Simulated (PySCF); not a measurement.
**C₅H₆BFO (SMILES O=C1C=CB(F)CC1): density, localisation and related maps**

Input

```
{"job": {"kind": "uv", "xc": "CAM-B3LYP", "basis": "def2-SVPD", "nstates": 8, "ntriplets": 3}, "charge": 0, "multiplicity": 1}
O     -0.481688    -2.557311     0.447692
C     -0.175361    -1.442982     0.087214
C      1.241902    -1.018075     0.035062
C      1.626833     0.265616     0.024506
B      0.564361     1.395106     0.111437
F      0.934440     2.661779     0.198200
C     -0.958001     0.983785     0.158238
C     -1.196442    -0.432440    -0.382674
H      1.954096    -1.834238     0.056103
H      2.686524     0.487624    -0.000564
H     -1.277743     1.010705     1.205362
H     -1.607081     1.689758    -0.363028
H     -1.120167    -0.412218    -1.474274
H     -2.192350    -0.797582    -0.125442
```

Command:

```sh
OMP_NUM_THREADS=1 python probes_run.py task.json out
```

Geometry: GFN2-xTB.

Computed with CAM-B3LYP/def2-SVPD, SCF density, gas phase in PySCF.

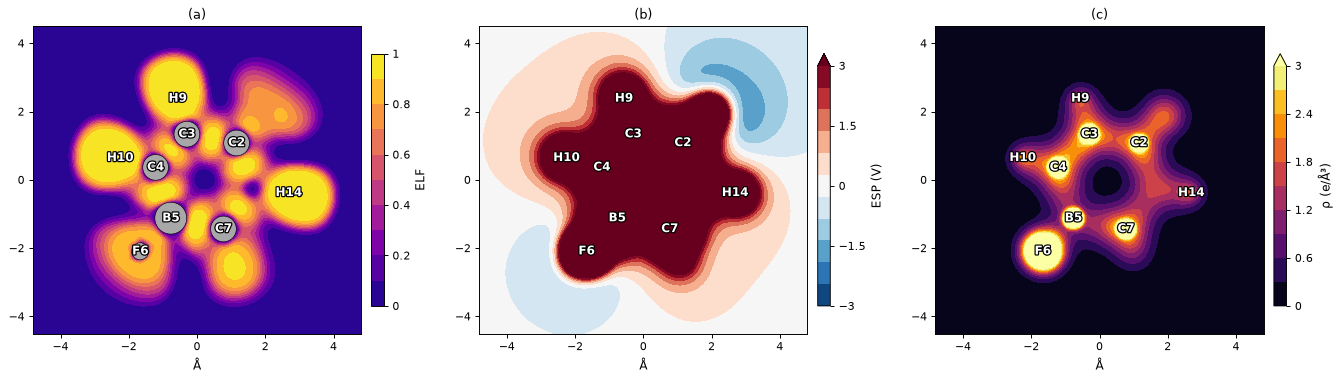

Figure 1. (a) ELF; (b) electrostatic potential; (c) electron density on the plane of atoms C4, B5 and F6. Grey discs cover the atomic cores in the ELF map.

### Interpret the plot.

- Atoms in the plane: C, B, F and H.
- B–F (1.32 Å): ρ at the midpoint is about 2.2 e/Å³; the ELF peaks at about 0.85 between the atoms (a shared but strongly polarised pair).
- C–C (1.34 Å): ρ at the midpoint is about 2.3 e/Å³; the ELF peaks at about 0.95 between the atoms; a multiple bond.
- C–B (1.55 Å): the density is about 1.5 e/Å³ at the midpoint; the ELF peaks at about 1 between the atoms; localised, covalent bonding.
- C–H (1.08 Å): ρ at the midpoint is about 2 e/Å³; the ELF climbs to about 1 towards the hydrogen, as it does in any bond to H (an ordinary covalent bond to hydrogen).
- C–C (1.48 Å): ρ is about 1.9 e/Å³ halfway; the ELF peaks at about 0.95 between the atoms: a covalent bond.
- The ELF also peaks beside F6 and O1, away from the bonds: lone-pair regions.
- In this plane, outside the dense part of the molecule, the potential is most negative (−1.7 V) near O1, which lies off the plane.

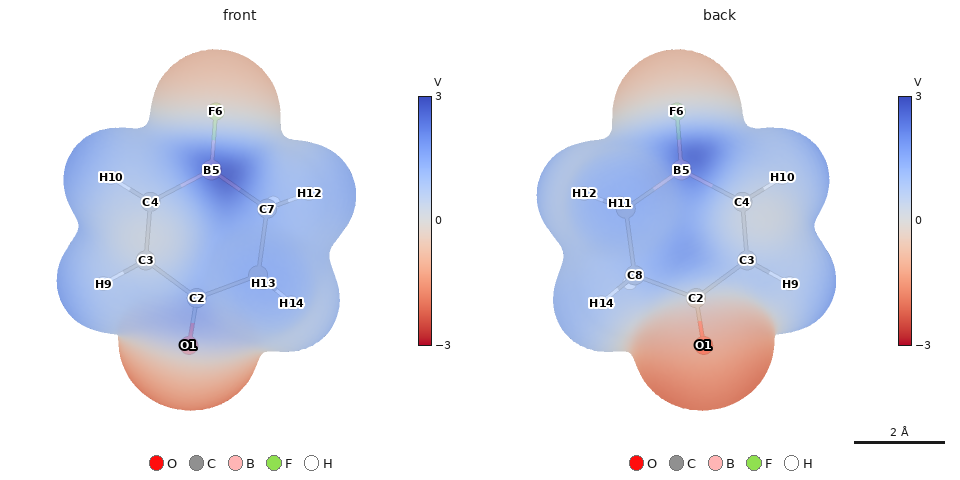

Figure 2. The molecular electrostatic potential painted on the density surface at 0.004 e/bohr³, seen from the front and from behind; the colour scale runs from red (negative) to blue (positive).

### Where is the surface potential most negative and most positive?

The most negative region (about −1.9 V) lies over O1, the most positive (about +2.5 V) over B5. O1 is a likely acceptor of a hydrogen bond.

### How polar is the molecule by this calculation?

Its dipole moment is 1.94 D.

The TDDFT CAM-B3LYP/def2-SVPD run behind this (14 atoms in its input) took 90 s on one thread of Arm Neoverse N1, with a peak memory of 0.96 GiB. The host was shared with other jobs, which can slow a run.
